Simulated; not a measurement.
**Geometry relaxation, with input and output: WB5 (part 1 of 2)**

WB5 (6 atoms in the cell), computed with DFT PBE, scalar-relativistic, plane waves, PAW, no spin polarisation.

The structure was made by a generator, so it may or may not be a known phase.

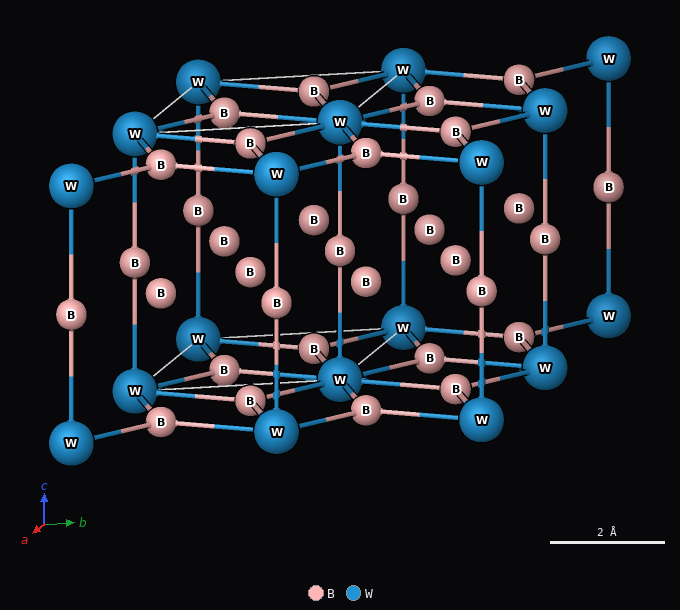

**Figure 1.** The input geometry (ball-and-stick view of the cell of the calculation, repeated 2 × 2 × 1, seen slightly off an axis). An atom can appear more than once, as a periodic image.

**Input**
```yaml
crystal:
  lattice:
    - [3.6956281904, 0.0, 0.0]
    - [-1.8478140952, 3.2005078959, 0.0]
    - [0.0, 0.0, 4.6898113642]
  atoms:
    - { symbol: B, position: [0.0, 0.0, 0.5] }
    - { symbol: B, position: [0.3333333333, 0.6666666667, 0.0] }
    - { symbol: B, position: [0.6666666667, 0.3333333333, 0.0] }
    - { symbol: B, position: [0.3333333333, 0.6666666667, 0.5] }
    - { symbol: B, position: [0.6666666667, 0.3333333333, 0.5] }
    - { symbol: W, position: [0.0, 0.0, 0.0] }
basis:
  ecutwfc: 420
kpoints:
  mp_grid: { grid: [12, 12, 8] }
hamiltonian:
  xc: pbe
scf:
  occupations: { method: gaussian, width: 0.1 }
output:
  forces: true
  stress: true
  eigenvalues: true
  write_density: true
  write_potential: true
  elf: true
  volumetric_format: npy
relax:
  adjacent_minimum: "off"
  f_tol: 0.01
  max_steps: 80
  cell: { stress_tol: 0.05 }
```

Run as:
```bash
dft run input.yaml --threads 1 --pin off --max-ram 2560MiB --backend cpu --events-out ev --progress --plain --runs-dir out
```

**Log**
```
Engine: dft, x86_64-unknown-linux-gnu
Pseudopotentials: kind: paw
Pseudopotential: B, paw, valence charge 3, recommended cutoff 420 eV (normal), B.paw
Pseudopotential: W, paw, valence charge 14, recommended cutoff 420 eV (normal), W.paw
Functional definition: PBE
  parameter kappa = 0.804
  parameter beta = 0.06672455060314922
  exchange = pbe_x(kappa = kappa, mu = beta*pi^2/3)
  correlation = pbe_c(beta = beta)
Crystal: 6 atoms, lattice volume = 55.471 Å³
Basis set: ecut = 420 eV, 1083 PW (Γ), exchange–correlation on 50×50×64 points (8 copies of the dense FFT grid, shifted against one another)
Bands: 21, of which v1, the nominal top of the filled ones, is band 15 counted from 1 (14 counted from 0)
Symmetry: 24 space group operations
Space group: P6/mmm (ITA 191), of the structure as read, at distance tolerance 3.8e-5 Å
k-points: 95 of 1152
Non-local potential: B, projectors of the file, l = 0: 2, l = 1: 2, l = 2: 1
Non-local potential: W, projectors of the file, l = 0: 3, l = 1: 2, l = 2: 2, l = 3: 1
PAW form: soft (Blöchl's): semilocal exchange-correlation on the pseudo side does not see the compensation charge
PAW one-centre angular grid: B, 110 points (default); XC on 64 Gauss nodes
PAW one-centre angular grid: W, 590 points (default); XC on 64 Gauss nodes
Initial density: superposition of atomic densities (neutral atoms: chi_scale 0, normalization atom), corrected by the library's trained network
Initial wavefunctions: pseudopotential atomic-orbital guess
Functional: x = pbe(κ = 0.804, μ = 0.2195149727645171), c = pbe(β = 0.06672455060314922)
SCF iter   1: F=—  HF=-11155.284605 eV  |F-HF|=—  |Δ(HF+E_count)|=         —  Δρ=5.94e-3  dr2=1.80e-2  ethr=1.77e-3  ⟨swp⟩=4.8  Hψ=9586  notcnv=0
preconditioner: auto → Kerker (q_TF=auto, 2.449 Å⁻¹)  [metal: Δε(μ)=0.011 eV  Ē_g=7.909 eV  σ=0.100 eV  W_gap=0.06  n_scr=20 (ndim 8)  ℏωp=22.8 eV  f_vac=0.000  D(μ)=3.09/eV (n_scr^D=22)]
SCF iter   2: F=—  HF=-11155.282754 eV  |F-HF|=—  |Δ(HF+E_count)|=   1.85e-3  Δρ=3.19e-3  dr2=5.20e-3  ethr=6.19e-5  ⟨swp⟩=1.0  Hψ=2755  notcnv=0
SCF iter   3: F=—  HF=-11155.282195 eV  |F-HF|=—  |Δ(HF+E_count)|=   5.60e-4  Δρ=3.50e-4  dr2=4.51e-5  ethr=1.79e-5  ⟨swp⟩=2.1  Hψ=2555  notcnv=0
SCF iter   4: F=—  HF=-11155.282185 eV  |F-HF|=—  |Δ(HF+E_count)|=   9.97e-6  Δρ=3.91e-5  dr2=9.39e-7  ethr=1.55e-7  ⟨swp⟩=2.3  Hψ=2996  notcnv=0
iter 5 did not close the SCF: its close was put off for the readings that it lacked (scf_convergence_deferred on its scf_iter line)
SCF iter   5: F=-11155.282185 eV  HF=-11155.282185 eV  |F-HF|=3.35e-10  |Δ(HF+E_count)|=   8.46e-8  Δρ=7.54e-6  dr2=1.97e-8  ethr=3.24e-9  ⟨swp⟩=2.3  Hψ=2668  notcnv=0
SCF iter   6: F=-11155.282185 eV  HF=-11155.282185 eV  |F-HF|=1.46e-11  |Δ(HF+E_count)|=   4.93e-9  Δρ=1.05e-6  dr2=4.16e-10  ethr=6.79e-11  ⟨swp⟩=8.6  Hψ=11983  notcnv=0
the search or the solves at the SCF's close seem to have found levels that the self-consistency loop had missed (the run counts 1). By its estimate they hold under 1e-12 electrons; where the run keeps them, the occupations were computed again with them
SCF 1 converged in 6 iterations: F = -11155.282185 eV  dr2 = 4.16e-10
  greatest PAW one-centre occupation: 1.000 electrons in one spin orbital (limit 2), on the W atom at site 5 (counted from 0), in its partial waves of l = 0
relax step   1: F+E_penalty+E_count = -11155.28218467 eV  Δ(F+E_penalty+E_count) = +0.000e0 eV  max|allowed force component| = 3.701e-16 eV/Å  Δτ_max = 0.0000 Å  P = -1.351 GPa  Ω = 55.471 Å³  (6 SCF iters, dr2 threshold 1.00e-7 eV, accepted)
Crystal: 6 atoms, lattice volume = 55.262 Å³
Basis set: ecut = 420 eV, 1059 PW (Γ), exchange–correlation on 50×50×64 points (8 copies of the dense FFT grid, shifted against one another)
Initial density: handed on by an earlier stage of this run
Initial wavefunctions: those handed on with the density
iter 1 solved again at ethr=2.09e-6 eV; its pass at ethr=3.10e-3 eV (dr2=6.06e-4 eV) is discarded
SCF iter   1: F=—  HF=-11155.285514 eV  |F-HF|=—  |Δ(HF+E_count)|=         —  Δρ=8.80e-4  dr2=6.77e-4  ethr=2.09e-6  ⟨swp⟩=2.0  Hψ=11197  notcnv=0
preconditioner: auto → Kerker (q_TF=auto, 2.450 Å⁻¹)  [metal: Δε(μ)=0.010 eV  Ē_g=7.935 eV  σ=0.100 eV  W_gap=0.06  n_scr=20 (ndim 8)  ℏωp=22.9 eV  f_vac=0.000  D(μ)=3.18/eV (n_scr^D=22)]
SCF iter   2: F=—  HF=-11155.285396 eV  |F-HF|=—  |Δ(HF+E_count)|=   1.19e-4  Δρ=5.00e-4  dr2=2.05e-4  ethr=2.09e-6  ⟨swp⟩=1.0  Hψ=1999  notcnv=0
SCF iter   3: F=—  HF=-11155.285332 eV  |F-HF|=—  |Δ(HF+E_count)|=   6.37e-5  Δρ=6.99e-5  dr2=2.59e-6  ethr=7.08e-7  ⟨swp⟩=1.1  Hψ=2058  notcnv=0
iter 4 did not close the SCF: its close was put off for the readings that it lacked (scf_convergence_deferred on its scf_iter line)
SCF iter   4: F=-11155.285331 eV  HF=-11155.285331 eV  |F-HF|=1.27e-8  |Δ(HF+E_count)|=   1.44e-6  Δρ=1.51e-5  dr2=1.03e-7  ethr=8.94e-9  ⟨swp⟩=2.5  Hψ=2987  notcnv=0
iter 5 did not close the SCF: its close was put off for the readings that it lacked (scf_convergence_deferred on its scf_iter line)
SCF iter   5: F=-11155.285331 eV  HF=-11155.285331 eV  |F-HF|=4.15e-9  |Δ(HF+E_count)|=  5.02e-10  Δρ=3.10e-6  dr2=6.80e-9  ethr=3.54e-10  ⟨swp⟩=2.3  Hψ=3156  notcnv=0
SCF iter   6: F=-11155.285331 eV  HF=-11155.285331 eV  |F-HF|=0.00e0  |Δ(HF+E_count)|=  8.22e-10  Δρ=3.95e-7  dr2=7.40e-11  ethr=2.34e-11  ⟨swp⟩=5.4  Hψ=10334  notcnv=0
SCF 2 converged in 6 iterations: F = -11155.285331 eV  dr2 = 7.40e-11
relax step   2: F+E_penalty+E_count = -11155.28533057 eV  Δ(F+E_penalty+E_count) = -3.146e-3 eV  max|allowed force component| = 5.181e-16 eV/Å  Δτ_max = 0.0000 Å  P = -0.385 GPa  Ω = 55.262 Å³  energy of the carried Pulay correction = +2.786e-4 eV  (6 SCF iters, dr2 threshold 6.00e-7 eV, accepted)
Crystal: 6 atoms, lattice volume = 55.249 Å³
iter 1 solved again at ethr=9.09e-7 eV; its pass at ethr=3.10e-3 eV (dr2=2.64e-4 eV) is discarded
SCF iter   1: F=—  HF=-11155.286008 eV  |F-HF|=—  |Δ(HF+E_count)|=         —  Δρ=7.08e-4  dr2=3.20e-4  ethr=9.09e-7  ⟨swp⟩=2.1  Hψ=11232  notcnv=0
preconditioner: auto → Kerker (q_TF=auto, 2.450 Å⁻¹)  [metal: Δε(μ)=0.008 eV  Ē_g=7.947 eV  σ=0.100 eV  W_gap=0.04  n_scr=20 (ndim 8)  ℏωp=22.9 eV  f_vac=0.000  D(μ)=3.21/eV (n_scr^D=22)]
SCF iter   2: F=—  HF=-11155.285945 eV  |F-HF|=—  |Δ(HF+E_count)|=   6.33e-5  Δρ=4.10e-4  dr2=1.01e-4  ethr=9.09e-7  ⟨swp⟩=1.0  Hψ=1995  notcnv=0
SCF iter   3: F=—  HF=-11155.285914 eV  |F-HF|=—  |Δ(HF+E_count)|=   3.09e-5  Δρ=4.72e-5  dr2=1.15e-6  ethr=3.50e-7  ⟨swp⟩=1.2  Hψ=2178  notcnv=0
iter 4 did not close the SCF: its close was put off for the readings that it lacked (scf_convergence_deferred on its scf_iter line)
SCF iter   4: F=-11155.285913 eV  HF=-11155.285913 eV  |F-HF|=5.87e-9  |Δ(HF+E_count)|=   6.27e-7  Δρ=1.04e-5  dr2=4.84e-8  ethr=3.95e-9  ⟨swp⟩=2.5  Hψ=2949  notcnv=0
iter 5 did not close the SCF: its close was put off for the readings that it lacked (scf_convergence_deferred on its scf_iter line)
SCF iter   5: F=-11155.285913 eV  HF=-11155.285913 eV  |F-HF|=8.51e-10  |Δ(HF+E_count)|=   2.31e-9  Δρ=1.93e-6  dr2=1.93e-9  ethr=1.67e-10  ⟨swp⟩=2.4  Hψ=3109  notcnv=0
SCF iter   6: F=-11155.285913 eV  HF=-11155.285913 eV  |F-HF|=9.09e-12  |Δ(HF+E_count)|=  1.67e-10  Δρ=2.87e-7  dr2=3.89e-11  ethr=6.67e-12  ⟨swp⟩=4.9  Hψ=9902  notcnv=0
SCF 3 converged in 6 iterations: F = -11155.285913 eV  dr2 = 3.89e-11
relax step   3: F+E_penalty+E_count = -11155.28591332 eV  Δ(F+E_penalty+E_count) = -5.828e-4 eV  max|allowed force component| = 8.543e-16 eV/Å  Δτ_max = 0.0000 Å  P = -0.068 GPa  Ω = 55.249 Å³  energy of the carried Pulay correction = +3.009e-4 eV  (6 SCF iters, dr2 threshold 6.00e-7 eV, accepted)
Crystal: 6 atoms, lattice volume = 55.209 Å³
iter 1 solved again at ethr=1.53e-8 eV; its pass at ethr=3.10e-3 eV (dr2=4.44e-6 eV) is discarded
SCF iter   1: F=—  HF=-11155.285987 eV  |F-HF|=—  |Δ(HF+E_count)|=         —  Δρ=9.34e-5  dr2=4.52e-6  ethr=1.53e-8  ⟨swp⟩=2.5  Hψ=11176  notcnv=0
preconditioner: auto → Kerker (q_TF=auto, 2.451 Å⁻¹)  [metal: Δε(μ)=0.004 eV  Ē_g=7.950 eV  σ=0.100 eV  W_gap=0.02  n_scr=20 (ndim 8)  ℏωp=22.9 eV  f_vac=0.000  D(μ)=3.22/eV (n_scr^D=22)]
SCF iter   2: F=—  HF=-11155.285981 eV  |F-HF|=—  |Δ(HF+E_count)|=   6.50e-6  Δρ=5.30e-5  dr2=1.43e-6  ethr=1.53e-8  ⟨swp⟩=1.0  Hψ=1995  notcnv=0
iter 3 did not close the SCF: its close was put off for the readings that it lacked (scf_convergence_deferred on its scf_iter line)
SCF iter   3: F=-11155.285980 eV  HF=-11155.285980 eV  |F-HF|=1.24e-8  |Δ(HF+E_count)|=   4.13e-7  Δρ=6.08e-6  dr2=2.26e-8  ethr=4.95e-9  ⟨swp⟩=2.5  Hψ=2970  notcnv=0
iter 4 did not close the SCF: its close was put off for the readings that it lacked (scf_convergence_deferred on its scf_iter line)
SCF iter   4: F=-11155.285980 eV  HF=-11155.285980 eV  |F-HF|=4.73e-11  |Δ(HF+E_count)|=   5.20e-9  Δρ=1.21e-6  dr2=4.05e-10  ethr=7.78e-11  ⟨swp⟩=2.3  Hψ=2855  notcnv=0
iter 5 did not close the SCF: its close was put off for the readings that it lacked (scf_convergence_deferred on its scf_iter line)
SCF iter   5: F=-11155.285980 eV  HF=-11155.285980 eV  |F-HF|=7.28e-12  |Δ(HF+E_count)|=  8.19e-11  Δρ=2.19e-7  dr2=2.12e-11  ethr=1.40e-12  ⟨swp⟩=2.4  Hψ=3022  notcnv=0
SCF iter   6: F=-11155.285980 eV  HF=-11155.285980 eV  |F-HF|=5.46e-12  |Δ(HF+E_count)|=  1.82e-12  Δρ=2.97e-8  dr2=5.56e-13  ethr=1.00e-12  ⟨swp⟩=4.5  Hψ=8171  notcnv=0
SCF 4 converged in 6 iterations: F = -11155.285980 eV  dr2 = 5.56e-13
relax step   4: F+E_penalty+E_count = -11155.28598016 eV  Δ(F+E_penalty+E_count) = -6.683e-5 eV  max|allowed force component| = 5.212e-16 eV/Å  Δτ_max = 0.0000 Å  P = +0.035 GPa  Ω = 55.209 Å³  energy of the carried Pulay correction = +3.529e-4 eV  (6 SCF iters, accepted)
Initial wavefunctions: pseudopotential atomic-orbital guess (no wavefunctions were taken with the density)
iter 1 solved again at ethr=5.87e-9 eV; its pass at ethr=3.10e-3 eV (dr2=1.70e-6 eV) is discarded
SCF iter   1: F=—  HF=-11155.285640 eV  |F-HF|=—  |Δ(HF+E_count)|=         —  Δρ=2.19e-5  dr2=3.09e-8  ethr=5.87e-9  ⟨swp⟩=3.2  Hψ=15415  notcnv=0
SCF iter   2: F=—  HF=-11155.285635 eV  |F-HF|=—  |Δ(HF+E_count)|=   5.61e-6  Δρ=1.18e-5  dr2=8.72e-9  ethr=1.06e-10  ⟨swp⟩=2.4  Hψ=2963  notcnv=0
SCF iter   3: F=—  HF=-11155.285635 eV  |F-HF|=—  |Δ(HF+E_count)|=   3.32e-8  Δρ=5.90e-7  dr2=8.31e-11  ethr=3.01e-11  ⟨swp⟩=2.0  Hψ=2997  notcnv=0
iter 4 did not close the SCF: its close was put off for the readings that it lacked (scf_convergence_deferred on its scf_iter line)
SCF iter   4: F=-11155.285635 eV  HF=-11155.285635 eV  |F-HF|=5.46e-12  |Δ(HF+E_count)|=  4.55e-11  Δρ=1.23e-7  dr2=7.45e-12  ethr=1.00e-12  ⟨swp⟩=1.0  Hψ=1995  notcnv=0
iter 5 did not close the SCF: its close was put off for the readings that it lacked (scf_convergence_deferred on its scf_iter line)
SCF iter   5: F=-11155.285635 eV  HF=-11155.285635 eV  |F-HF|=0.00e0  |Δ(HF+E_count)|=  1.82e-12  Δρ=1.46e-8  dr2=1.54e-13  ethr=1.00e-12  ⟨swp⟩=1.0  Hψ=1995  notcnv=0
iter 6 did not close the SCF: its close was put off for the readings that it lacked (scf_convergence_deferred on its scf_iter line)
SCF iter   6: F=-11155.285635 eV  HF=-11155.285635 eV  |F-HF|=9.09e-12  |Δ(HF+E_count)|=  1.09e-11  Δρ=2.88e-9  dr2=3.18e-15  ethr=1.00e-12  ⟨swp⟩=1.0  Hψ=1995  notcnv=0
iter 7 did not close the SCF: its close was put off for the readings that it lacked (scf_convergence_deferred on its scf_iter line)
SCF iter   7: F=-11155.285635 eV  HF=-11155.285635 eV  |F-HF|=5.46e-12  |Δ(HF+E_count)|=  7.28e-12  Δρ=4.98e-10  dr2=1.07e-16  ethr=1.00e-12  ⟨swp⟩=1.0  Hψ=1995  notcnv=0
SCF iter   8: F=-11155.285635 eV  HF=-11155.285635 eV  |F-HF|=1.82e-12  |Δ(HF+E_count)|=    0.00e0  Δρ=8.98e-11  dr2=5.22e-18  ethr=1.00e-12  ⟨swp⟩=2.1  Hψ=5015  notcnv=0
SCF 5 converged in 8 iterations: F = -11155.285635 eV  dr2 = 5.22e-18
relax step   5: F+E_penalty+E_count = -11155.28563460 eV  Δ(F+E_penalty+E_count) = +3.456e-4 eV  max|allowed force component| = 6.199e-16 eV/Å  Δτ_max = 0.0000 Å  P = +0.026 GPa  Ω = 55.209 Å³  stress off target by 3.78e-2 GPa  SCF on the basis re-selected at this cell (its energy is not comparable with the rows above)  (8 SCF iters)
```

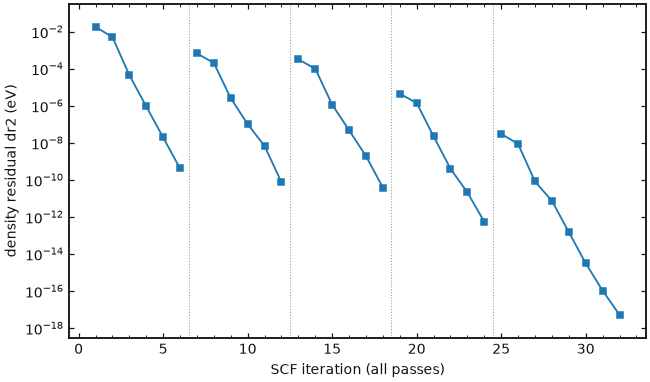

**Figure 2.** Convergence of the self-consistent field: density residual dr2 against the SCF iteration. The dotted lines part the SCF passes of the relaxation: geometry steps, rejected trials and re-solves on a re-selected basis. The 5 passes take 6 to 8 iterations each, 32 in all.

The PBE cell relaxation behind this (6 atoms in its input) took 22 s of wall time on one thread of Intel Xeon 6975P-C (Granite Rapids), with a peak memory of 0.43 GiB. The host was shared with other jobs. The program was a development build.
